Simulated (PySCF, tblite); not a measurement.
# C₄H₈S: changes of charge, electronic excitations, EPR parameters, part 3 of 3

tblite 0.8.0 and PySCF 2.14.0. Atoms count from 0. Earlier steps stand in the parts before.

## Step 18: EPR parameters (C4H8S+ (doublet), C1CC[S+]C1): UKS B3LYP, pcH-1 on C H S

Job settings and geometry (Å):

```
{"job": {"kind": "epr", "basis": "pcH-1"}, "charge": 1, "multiplicity": 2}
C      0.549054    -0.860802    -0.290671
C     -0.853352    -0.584209     0.237167
C     -1.166064     0.868621    -0.105431
S      0.371477     1.792877     0.048928
C      1.411355     0.324899     0.129574
H      0.971891    -1.793949     0.108461
H      0.546646    -0.945749    -1.389091
H     -1.609010    -1.246950    -0.208496
H     -0.897635    -0.724689     1.328970
H     -1.460955     1.009836    -1.166574
H     -1.934238     1.373381     0.504425
H      1.727848     0.276198     1.192736
H      2.323032     0.515540    -0.461550
```

With the program's defaults for keys left out, this is: UKS B3LYP, pcH-1 on C H S, non-relativistic, mean-field spin-orbit, GIAO.

The program printed:

```text
UKS, coarse grid
  cycle   1  E = -555.11396024  |g| = 2.85e-01
  cycle   2  E = -555.08935133  |g| = 3.42e-01
  cycle   3  E = -555.14807524  |g| = 5.47e-02
  cycle   4  E = -555.14947749  |g| = 2.41e-02
  cycle   5  E = -555.14976529  |g| = 4.18e-03
  cycle   6  E = -555.14977784  |g| = 1.35e-03
  cycle   7  E = -555.14977906  |g| = 7.12e-04
UKS, final grid
  cycle   1  E = -555.14980047  |g| = 8.25e-04
  cycle   2  E = -555.14980028  |g| = 1.06e-03
  cycle   3  E = -555.14980081  |g| = 7.84e-05
  cycle   4  E = -555.14980082  |g| = 2.65e-05
E = -555.14980082 Eh   <S^2> = 0.7534 (exact 0.7500)
g shifts (ppm)      1          2          3
  rmc          -235       -235       -235
  gc             -5         29         42
  oz_so         104      16972      29565
  total        -136      16766      29372
hyperfine (MHz)  atom isotope    a_iso     a_fc   dipolar eigenvalues
    0   13C      -0.17      -0.18     -1.35     -0.55      1.90
    1   13C      -0.13      -0.15     -1.36     -0.56      1.92
    2   13C     -13.59     -14.00     -5.32     -4.64      9.95
    3   33S      31.40      30.81    -89.72    -85.08    174.81
    4   13C     -13.59     -14.00     -5.32     -4.64      9.96
    5    1H      -2.70      -2.71     -1.70     -1.32      3.02
    6    1H       2.56       2.55     -2.11     -2.01      4.12
    7    1H      -2.69      -2.70     -1.71     -1.31      3.02
    8    1H       2.51       2.50     -2.12     -2.01      4.13
    9    1H     142.75     142.74     -7.01     -1.66      8.67
   10    1H      60.19      60.12     -5.21     -2.54      7.75
   11    1H     142.55     142.55     -7.00     -1.66      8.67
   12    1H      60.59      60.52     -5.21     -2.54      7.75
```

It took 38 s on 1 thread of Arm Neoverse V2, shared host; peak memory 0.69 GiB.

Principal g values 2.00218, 2.01908, 2.03169; g(iso) = 2.01765, against 2.00232 for a free electron.

Hyperfine couplings; where a row names several nuclei, a(iso) is their mean (it holds for fast rotation or exchange) and the dipolar term the largest among them:

```
           nuclei  isotope  a(iso) (MHz)  a(iso) (G, at g = 2.0023)  largest dipolar term (MHz)
H9, H10, H11, H12       1H         101.5                       36.2                         8.7
               S3      33S          31.4                       11.2                       174.8
           C2, C4      13C         -13.6                       -4.8                        10.0
           C0, C1      13C          -0.1                       -0.1                         1.9
   H5, H6, H7, H8       1H          -0.1                        0.0                         4.1
```

Mulliken spin populations:

C0 0.01; C1 0.01; C2 -0.03; S3 0.89; C4 -0.03; H5 0.00; H6 0.00; H7 0.00; H8 0.00; H9 0.05; H10 0.02; H11 0.05; H12 0.02

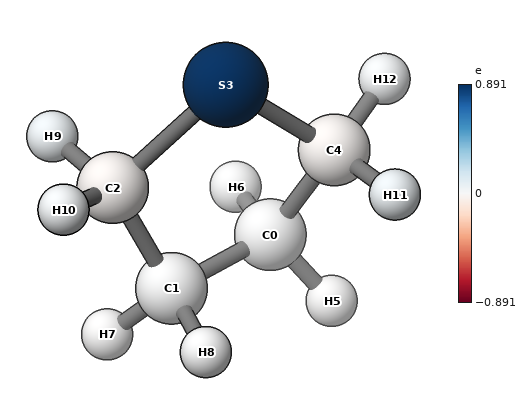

Mulliken spin populations, as colours on the atoms.

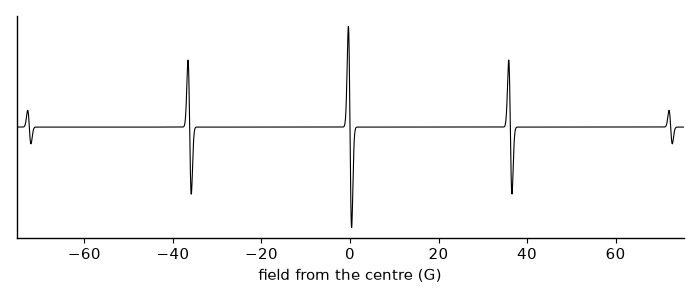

First-order isotropic spectrum (first derivative, main isotopes with spin only, couplings over 0.8 MHz, Gaussian width 0.4 G; couplings of the frozen geometry, rotation of groups not averaged beyond the rows shown).

## Step 19: Spectra of the species

Job settings and geometry (Å):

```
{"job": {"kind": "rx", "dirs": [1], "geom": {"xc": "PBE0", "basis": "def2-SVP", "d3": "d3bj", "grid": 1}, "hess": 1, "level": {"xc": "wB97X", "basis": "ma-def2-TZVP", "d3": "d3bj", "solvents": ["tetrahydrofuran"]}, "spectra": true}, "charge": 0, "multiplicity": 1}
C      0.550869    -0.838361    -0.280464
C     -0.847842    -0.549544     0.249399
C     -1.170573     0.884205    -0.150394
S      0.389081     1.829328     0.030237
C      1.426912     0.324875     0.165993
H      0.946917    -1.800543     0.081738
H      0.526806    -0.883907    -1.382173
H     -1.599459    -1.253917    -0.141439
H     -0.851770    -0.637974     1.348758
H     -1.510053     0.940242    -1.196740
H     -1.944380     1.338764     0.485013
H      1.752124     0.201585     1.211115
H      2.323356     0.446387    -0.459094
```

The program printed:

```text
uv C1CCSC1 +0: TDDFT PBE0/def2-SVPD, vertical, gas phase, core orbitals frozen in the response
epr C1CC[S+]C1 +1: UKS B3LYP, pcH-1 on C H S, non-relativistic, mean-field spin-orbit, GIAO
```

Run time: 54 s. Hardware: 1 thread of Arm Neoverse V2, shared host; peak memory 0.69 GiB.

This step only lists the spectra that were run on the species above.

## Step 20: Single point (C₄H₈S): CAM-B3LYP-D3(BJ)/def2-SVPD

Geometry: PBE0-D3(BJ)/def2-SVP.

The job, as its differences from that of step 19:

```diff
@@ -1,2 +1,2 @@
-{"job": {"kind": "rx", "dirs": [1], "geom": {"xc": "PBE0", "basis": "def2-SVP", "d3": "d3bj", "grid": 1}, "hess": 1, "level": {"xc": "wB97X", "basis": "ma-def2-TZVP", "d3": "d3bj", "solvents": ["tetrahydrofuran"]}, "spectra": true}, "charge": 0, "multiplicity": 1}
+{"job": {"kind": "sp", "xc": "CAM-B3LYP", "basis": "def2-SVPD", "d3": "d3bj", "grid": 2, "scf": {"guess": "1e", "max_cycle": 100, "fallback": true}}, "charge": 0, "multiplicity": 1}
 C      0.550869    -0.838361    -0.280464
```

The program printed:

```text
final grid: 99560 points
cycle   1  E = -393.9963215779  dE =  1.105e+02  |g| = 1.205e+01  |ddm| = 3.620e+02
cycle   2  E = -472.5744726064  dE = -7.858e+01  |g| = 8.724e+00  |ddm| = 3.619e+02
cycle   3  E = -530.4637891306  dE = -5.789e+01  |g| = 7.534e+00  |ddm| = 6.911e+01
cycle   4  E = -547.0575480592  dE = -1.659e+01  |g| = 4.446e+00  |ddm| = 2.916e+01
cycle   5  E = -554.6392070538  dE = -7.582e+00  |g| = 1.359e+00  |ddm| = 2.139e+01
cycle   6  E = -555.0938509568  dE = -4.546e-01  |g| = 3.632e-01  |ddm| = 4.286e+00
cycle   7  E = -555.1270230319  dE = -3.317e-02  |g| = 1.097e-01  |ddm| = 9.116e-01
cycle   8  E = -555.1294854158  dE = -2.462e-03  |g| = 5.358e-02  |ddm| = 1.947e-01
cycle   9  E = -555.1302908107  dE = -8.054e-04  |g| = 2.425e-02  |ddm| = 1.220e-01
cycle  10  E = -555.1304289894  dE = -1.382e-04  |g| = 5.718e-03  |ddm| = 4.256e-02
cycle  11  E = -555.1304389845  dE = -9.995e-06  |g| = 7.713e-04  |ddm| = 1.521e-02
cycle  12  E = -555.1304391334  dE = -1.489e-07  |g| = 4.738e-04  |ddm| = 2.317e-03
cycle  13  E = -555.1304391947  dE = -6.124e-08  |g| = 4.953e-05  |ddm| = 8.822e-04
cycle  14  E = -555.1304391957  dE = -1.081e-09  |g| = 1.338e-05  |ddm| = 2.163e-04
converged SCF energy = -555.1304391957
```

It took 14 s on 1 thread of Arm Neoverse V2, shared host; peak memory 0.8 GiB.

## Step 21: Single point (C4H8S+ (doublet)): CAM-B3LYP-D3(BJ)/def2-SVPD

Geometry: PBE0-D3(BJ)/def2-SVP, that of another charge or spin state.

The job, as its differences from that of step 20:

```diff
@@ -1,2 +1,2 @@
-{"job": {"kind": "sp", "xc": "CAM-B3LYP", "basis": "def2-SVPD", "d3": "d3bj", "grid": 2, "scf": {"guess": "1e", "max_cycle": 100, "fallback": true}}, "charge": 0, "multiplicity": 1}
+{"job": {"kind": "sp", "xc": "CAM-B3LYP", "basis": "def2-SVPD", "d3": "d3bj", "grid": 2, "scf": {"guess": "1e", "max_cycle": 100, "fallback": true}}, "charge": 1, "multiplicity": 2}
 C      0.550869    -0.838361    -0.280464
```

The program printed:

```text
final grid: 99560 points
cycle   1  E = -397.5814795105  dE =  1.095e+02  |g| = 8.614e+00  |ddm| = 1.403e+02
cycle   2  E = -473.3454549614  dE = -7.576e+01  |g| = 6.031e+00  |ddm| = 1.386e+02
cycle   3  E = -531.4606550963  dE = -5.812e+01  |g| = 5.078e+00  |ddm| = 5.197e+01
cycle   4  E = -551.3225322737  dE = -1.986e+01  |g| = 2.287e+00  |ddm| = 1.196e+01
cycle   5  E = -554.5082449002  dE = -3.186e+00  |g| = 7.872e-01  |ddm| = 5.067e+00
cycle   6  E = -554.7768901734  dE = -2.686e-01  |g| = 2.788e-01  |ddm| = 1.960e+00
cycle   7  E = -554.8164232735  dE = -3.953e-02  |g| = 8.174e-02  |ddm| = 6.033e-01
cycle   8  E = -554.8193536860  dE = -2.930e-03  |g| = 4.263e-02  |ddm| = 1.487e-01
cycle   9  E = -554.8205754442  dE = -1.222e-03  |g| = 9.134e-03  |ddm| = 8.996e-02
cycle  10  E = -554.8206523677  dE = -7.692e-05  |g| = 2.679e-03  |ddm| = 2.924e-02
cycle  11  E = -554.8206580973  dE = -5.730e-06  |g| = 1.423e-03  |ddm| = 6.650e-03
cycle  12  E = -554.8206599354  dE = -1.838e-06  |g| = 3.411e-04  |ddm| = 3.357e-03
cycle  13  E = -554.8206601749  dE = -2.396e-07  |g| = 1.242e-04  |ddm| = 1.345e-03
cycle  14  E = -554.8206602091  dE = -3.417e-08  |g| = 3.514e-05  |ddm| = 5.750e-04
cycle  15  E = -554.8206602119  dE = -2.800e-09  |g| = 1.667e-05  |ddm| = 1.727e-04
converged SCF energy = -554.8206602119
```

It took 29 s on 1 thread of Arm Neoverse V2, shared host; peak memory 0.77 GiB.

## Step 22: Single point (C4H8S): CAM-B3LYP-D3(BJ)/def2-SVPD

Geometry: PBE0-D3(BJ)/def2-SVP, that of another charge or spin state.

Job settings and geometry (Å):

```
{"job": {"kind": "sp", "xc": "CAM-B3LYP", "basis": "def2-SVPD", "d3": "d3bj", "grid": 2, "scf": {"guess": "1e", "max_cycle": 100, "fallback": true}}, "charge": 0, "multiplicity": 1}
C      0.549054    -0.860802    -0.290671
C     -0.853352    -0.584209     0.237167
C     -1.166064     0.868621    -0.105431
S      0.371477     1.792877     0.048928
C      1.411355     0.324899     0.129574
H      0.971891    -1.793949     0.108461
H      0.546646    -0.945749    -1.389091
H     -1.609010    -1.246950    -0.208496
H     -0.897635    -0.724689     1.328970
H     -1.460955     1.009836    -1.166574
H     -1.934238     1.373381     0.504425
H      1.727848     0.276198     1.192736
H      2.323032     0.515540    -0.461550
```

The program printed:

```text
final grid: 99560 points
cycle   1  E = -388.0352260704  dE =  1.132e+02  |g| = 1.219e+01  |ddm| = 2.698e+02
cycle   2  E = -472.5847545940  dE = -8.455e+01  |g| = 8.758e+00  |ddm| = 2.655e+02
cycle   3  E = -532.4494920433  dE = -5.986e+01  |g| = 7.255e+00  |ddm| = 7.006e+01
cycle   4  E = -547.8660682901  dE = -1.542e+01  |g| = 4.254e+00  |ddm| = 4.076e+01
cycle   5  E = -554.5390074105  dE = -6.673e+00  |g| = 1.465e+00  |ddm| = 3.738e+01
cycle   6  E = -555.1050220288  dE = -5.660e-01  |g| = 2.755e-01  |ddm| = 4.699e+00
cycle   7  E = -555.1227360775  dE = -1.771e-02  |g| = 1.093e-01  |ddm| = 9.122e-01
cycle   8  E = -555.1255126850  dE = -2.777e-03  |g| = 4.056e-02  |ddm| = 2.232e-01
cycle   9  E = -555.1258980574  dE = -3.854e-04  |g| = 2.247e-02  |ddm| = 9.225e-02
cycle  10  E = -555.1260393013  dE = -1.412e-04  |g| = 4.789e-03  |ddm| = 3.973e-02
cycle  11  E = -555.1260458308  dE = -6.529e-06  |g| = 7.285e-04  |ddm| = 1.235e-02
cycle  12  E = -555.1260459557  dE = -1.250e-07  |g| = 4.525e-04  |ddm| = 2.143e-03
cycle  13  E = -555.1260460123  dE = -5.652e-08  |g| = 4.638e-05  |ddm| = 8.424e-04
cycle  14  E = -555.1260460132  dE = -9.231e-10  |g| = 6.822e-06  |ddm| = 2.166e-04
converged SCF energy = -555.1260460132
```

It took 15 s on 1 thread of Arm Neoverse V2, shared host; peak memory 0.78 GiB.

## Step 23: Single point (C4H8S+ (doublet), C1CC[S+]C1): CAM-B3LYP-D3(BJ)/def2-SVPD

Geometry: PBE0-D3(BJ)/def2-SVP.

The job, as its differences from that of step 22:

```diff
@@ -1,2 +1,2 @@
-{"job": {"kind": "sp", "xc": "CAM-B3LYP", "basis": "def2-SVPD", "d3": "d3bj", "grid": 2, "scf": {"guess": "1e", "max_cycle": 100, "fallback": true}}, "charge": 0, "multiplicity": 1}
+{"job": {"kind": "sp", "xc": "CAM-B3LYP", "basis": "def2-SVPD", "d3": "d3bj", "grid": 2, "scf": {"guess": "1e", "max_cycle": 100, "fallback": true}}, "charge": 1, "multiplicity": 2}
 C      0.549054    -0.860802    -0.290671
```

The program printed:

```text
final grid: 99560 points
cycle   1  E = -392.2650018305  dE =  1.127e+02  |g| = 8.779e+00  |ddm| = 1.149e+02
cycle   2  E = -473.8519741430  dE = -8.159e+01  |g| = 6.008e+00  |ddm| = 1.100e+02
cycle   3  E = -532.0452617974  dE = -5.819e+01  |g| = 4.988e+00  |ddm| = 5.127e+01
cycle   4  E = -551.7750053655  dE = -1.973e+01  |g| = 2.105e+00  |ddm| = 1.190e+01
cycle   5  E = -554.4118911968  dE = -2.637e+00  |g| = 8.954e-01  |ddm| = 5.198e+00
cycle   6  E = -554.7956016929  dE = -3.837e-01  |g| = 2.132e-01  |ddm| = 2.092e+00
cycle   7  E = -554.8184825586  dE = -2.288e-02  |g| = 8.640e-02  |ddm| = 5.468e-01
cycle   8  E = -554.8218777358  dE = -3.395e-03  |g| = 4.362e-02  |ddm| = 1.547e-01
cycle   9  E = -554.8231720998  dE = -1.294e-03  |g| = 1.034e-02  |ddm| = 9.596e-02
cycle  10  E = -554.8232703605  dE = -9.826e-05  |g| = 2.960e-03  |ddm| = 3.300e-02
cycle  11  E = -554.8232766199  dE = -6.259e-06  |g| = 1.438e-03  |ddm| = 6.569e-03
cycle  12  E = -554.8232787399  dE = -2.120e-06  |g| = 2.923e-04  |ddm| = 3.947e-03
cycle  13  E = -554.8232789179  dE = -1.779e-07  |g| = 1.019e-04  |ddm| = 1.204e-03
cycle  14  E = -554.8232789423  dE = -2.439e-08  |g| = 3.194e-05  |ddm| = 4.806e-04
cycle  15  E = -554.8232789454  dE = -3.143e-09  |g| = 1.341e-05  |ddm| = 1.742e-04
converged SCF energy = -554.8232789454
```

Wall time 29 s (1 thread of Arm Neoverse V2, shared host); peak memory 0.76 GiB.

## Step 24: Single point (C4H8S): CAM-B3LYP-D3(BJ)/def2-SVPD in dimethylsulfoxide

Geometry: PBE0-D3(BJ)/def2-SVP.

Job settings and geometry (Å):

```
{"job": {"kind": "sp", "xc": "CAM-B3LYP", "basis": "def2-SVPD", "d3": "d3bj", "grid": 2, "solvent": "dimethylsulfoxide", "scf": {"guess": "1e", "max_cycle": 100, "fallback": true}}, "charge": 0, "multiplicity": 1}
C      0.550869    -0.838361    -0.280464
C     -0.847842    -0.549544     0.249399
C     -1.170573     0.884205    -0.150394
S      0.389081     1.829328     0.030237
C      1.426912     0.324875     0.165993
H      0.946917    -1.800543     0.081738
H      0.526806    -0.883907    -1.382173
H     -1.599459    -1.253917    -0.141439
H     -0.851770    -0.637974     1.348758
H     -1.510053     0.940242    -1.196740
H     -1.944380     1.338764     0.485013
H      1.752124     0.201585     1.211115
H      2.323356     0.446387    -0.459094
```

The program printed:

```text
final grid: 99560 points
cycle   1  E = -530.3944470728  dE = -2.196e+01  |g| = 6.769e+00  |ddm| = 1.236e+02
cycle   2  E = -512.4776994681  dE =  1.792e+01  |g| = 8.714e+00  |ddm| = 9.513e+01
cycle   3  E = -553.2400339103  dE = -4.076e+01  |g| = 2.718e+00  |ddm| = 2.415e+01
cycle   4  E = -554.0601985584  dE = -8.202e-01  |g| = 1.938e+00  |ddm| = 1.350e+01
cycle   5  E = -555.1139380285  dE = -1.054e+00  |g| = 2.464e-01  |ddm| = 3.082e+00
cycle   6  E = -555.1310503703  dE = -1.711e-02  |g| = 1.240e-01  |ddm| = 7.963e-01
cycle   7  E = -555.1357152659  dE = -4.665e-03  |g| = 1.092e-02  |ddm| = 2.392e-01
cycle   8  E = -555.1357648802  dE = -4.961e-05  |g| = 3.256e-03  |ddm| = 5.436e-02
cycle   9  E = -555.1357685096  dE = -3.629e-06  |g| = 1.794e-03  |ddm| = 1.178e-02
cycle  10  E = -555.1357696276  dE = -1.118e-06  |g| = 3.601e-04  |ddm| = 4.943e-03
cycle  11  E = -555.1357697236  dE = -9.594e-08  |g| = 7.291e-05  |ddm| = 2.033e-03
cycle  12  E = -555.1357697273  dE = -3.782e-09  |g| = 2.353e-05  |ddm| = 4.063e-04
converged SCF energy = -555.1357697273
```

Wall time 13 s (1 thread of Arm Neoverse V2, shared host); peak memory 0.79 GiB.

## Step 25: Single point (C4H8S+ (doublet), C1CC[S+]C1): CAM-B3LYP-D3(BJ)/def2-SVPD in dimethylsulfoxide

Geometry: PBE0-D3(BJ)/def2-SVP.

Job settings and geometry (Å):

```
{"job": {"kind": "sp", "xc": "CAM-B3LYP", "basis": "def2-SVPD", "d3": "d3bj", "grid": 2, "solvent": "dimethylsulfoxide", "scf": {"guess": "1e", "max_cycle": 100, "fallback": true}}, "charge": 1, "multiplicity": 2}
C      0.549054    -0.860802    -0.290671
C     -0.853352    -0.584209     0.237167
C     -1.166064     0.868621    -0.105431
S      0.371477     1.792877     0.048928
C      1.411355     0.324899     0.129574
H      0.971891    -1.793949     0.108461
H      0.546646    -0.945749    -1.389091
H     -1.609010    -1.246950    -0.208496
H     -0.897635    -0.724689     1.328970
H     -1.460955     1.009836    -1.166574
H     -1.934238     1.373381     0.504425
H      1.727848     0.276198     1.192736
H      2.323032     0.515540    -0.461550
```

The program printed:

```text
final grid: 99560 points
cycle   1  E = -528.5176499429  dE = -1.947e+01  |g| = 5.169e+00  |ddm| = 6.753e+01
cycle   2  E = -514.5541842896  dE =  1.396e+01  |g| = 5.929e+00  |ddm| = 2.834e+01
cycle   3  E = -553.7711082342  dE = -3.922e+01  |g| = 1.435e+00  |ddm| = 1.575e+01
cycle   4  E = -553.9168591269  dE = -1.458e-01  |g| = 1.234e+00  |ddm| = 6.149e+00
cycle   5  E = -554.8724176544  dE = -9.556e-01  |g| = 2.644e-01  |ddm| = 2.092e+00
cycle   6  E = -554.9105173851  dE = -3.810e-02  |g| = 7.164e-02  |ddm| = 4.350e-01
cycle   7  E = -554.9131944327  dE = -2.677e-03  |g| = 3.915e-02  |ddm| = 1.555e-01
cycle   8  E = -554.9139476359  dE = -7.532e-04  |g| = 1.462e-02  |ddm| = 5.788e-02
cycle   9  E = -554.9140807768  dE = -1.331e-04  |g| = 1.538e-03  |ddm| = 3.229e-02
cycle  10  E = -554.9140825731  dE = -1.796e-06  |g| = 2.945e-04  |ddm| = 4.572e-03
cycle  11  E = -554.9140827405  dE = -1.675e-07  |g| = 1.433e-04  |ddm| = 1.262e-03
cycle  12  E = -554.9140827738  dE = -3.320e-08  |g| = 8.244e-05  |ddm| = 5.034e-04
cycle  13  E = -554.9140827825  dE = -8.769e-09  |g| = 2.336e-05  |ddm| = 2.875e-04
converged SCF energy = -554.9140827825
```

Wall time 25 s (1 thread of Arm Neoverse V2, shared host); peak memory 0.78 GiB.

## Step 26: Changes of charge: CAM-B3LYP-D3(BJ)/def2-SVPD

This step combines the energies above: geometries from PBE0-D3(BJ)/def2-SVP, zero-point and thermal terms from PBE0-D3(BJ)/def2-SVP.

Job settings and geometry (Å):

```
{"job": {"kind": "rx", "dirs": [1], "geom": {"xc": "PBE0", "basis": "def2-SVP", "d3": "d3bj", "grid": 1}, "hess": 1, "level": {"xc": "CAM-B3LYP", "basis": "def2-SVPD", "d3": "d3bj", "grid": 2, "scf": {"guess": "1e", "max_cycle": 100, "fallback": true}, "solvents": ["dimethylsulfoxide"]}}, "charge": 0, "multiplicity": 1}
C      0.550869    -0.838361    -0.280464
C     -0.847842    -0.549544     0.249399
C     -1.170573     0.884205    -0.150394
S      0.389081     1.829328     0.030237
C      1.426912     0.324875     0.165993
H      0.946917    -1.800543     0.081738
H      0.526806    -0.883907    -1.382173
H     -1.599459    -1.253917    -0.141439
H     -0.851770    -0.637974     1.348758
H     -1.510053     0.940242    -1.196740
H     -1.944380     1.338764     0.485013
H      1.752124     0.201585     1.211115
H      2.323356     0.446387    -0.459094
```

Output (the driver's rows laid out field by field):

```text
ionisation and electron attachment, CAM-B3LYP-D3(BJ)/def2-SVPD // PBE0-D3(BJ)/def2-SVP

row 1
  change                  oxidation
  charge                  1
  multiplicity            2
  vertical_ev             8.4295
  vertical_s2             0.754
  formula                 C4H8S
  smiles                  C1CC[S+]C1
  kept                    yes
  pieces                  1
  point_group             C2
  adiabatic_electronic_ev 8.3583
  adiabatic_ev            8.3133
  free_energy_ev          8.2966
  s2                      0.754
  bonds_moved             2 3 1.833 1.801; 3 4 1.833 1.801; 2 9 1.101 1.11; 4 11 1.101 1.11
  spin_on                 3 S 0.906
  charge_moved            3 S 0.659
  vertical_back_ev        8.2387
  relaxation_parent_ev    0.1195
  relaxation_ion_ev       0.0713
  reorganisation_ev       0.1908
  solution                solvent dimethylsulfoxide, absolute_potential_v 5.9708, solvation_parent_kj -14.0, solvation_ion_kj -238.41
```

Run time: 2.1 min. Hardware: 1 thread of Arm Neoverse V2, shared host; peak memory 0.78 GiB.

Energy taken up on oxidation, or given off on reduction (eV; adiabatic with zero-point energy):

```
                    change     product  vertical  adiabatic  free energy  reorganisation  ⟨S²⟩
oxidation (multiplicity 2)  C1CC[S+]C1      8.43       8.31         8.30            0.19  0.75
```

On oxidation to multiplicity 2 charge changes most on S3 (+0.66 e); the spin sits on S3 (0.91); the bond C2–S3 goes from 1.833 to 1.801 Å; the absolute potential is 5.97 V in dimethylsulfoxide.

## Step 27: Results

The summary covers parts 1 to 3.

| quantity | value |
| --- | --- |
| strongest single infrared mode (GFN2-xTB) | 2992 cm⁻¹, 91 km/mol |
| zero-point energy (GFN2-xTB) | 70.0 kcal/mol |
| point group | C2 |
| rotational constants (main isotopes) | 6.04, 4.37, 2.80 GHz |
| surface potential, least and greatest | -1.17 V and 0.79 V |
| ionisation energy (wB97X-D3(BJ)/ma-def2-TZVP) | vertical 8.47 eV, adiabatic 8.34 eV |
| lowest singlet (PBE0/def2-SVPD) | 5.19 eV (239 nm), f = 0.000 |
| brightest single state of those computed | state 4, 6.25 eV, f = 0.024 |
| ionisation energy (CAM-B3LYP-D3(BJ)/def2-SVPD) | vertical 8.43 eV, adiabatic 8.31 eV |

All 33 modes are real, so the xTB geometry is a minimum. GFN2-xTB is a fitted tight-binding method: band positions and strengths are rough. Its intensities can rank the bands wrongly. Relaxing lowered the energy by 0.026 eV in 2 steps; the close pair that moved most is C2–H10, from 1.088 to 1.100 Å (PBE0/def2-SVP). At wB97X-D3(BJ)/ma-def2-TZVP, relaxation with the zero-point term after oxidation moves the energy taken up from 8.47 eV (vertical) to 8.34 eV (adiabatic, with zero-point energy). The lowest singlet, at 5.19 eV, is HOMO→LUMO+1 0.94 and is dark; of the 6 states computed, the strongest absorption comes from states 3 to 4 together at 6.25 eV. States above −ε(HOMO) lie where TDDFT describes them poorly and they hang on the basis; the brightest is among them.
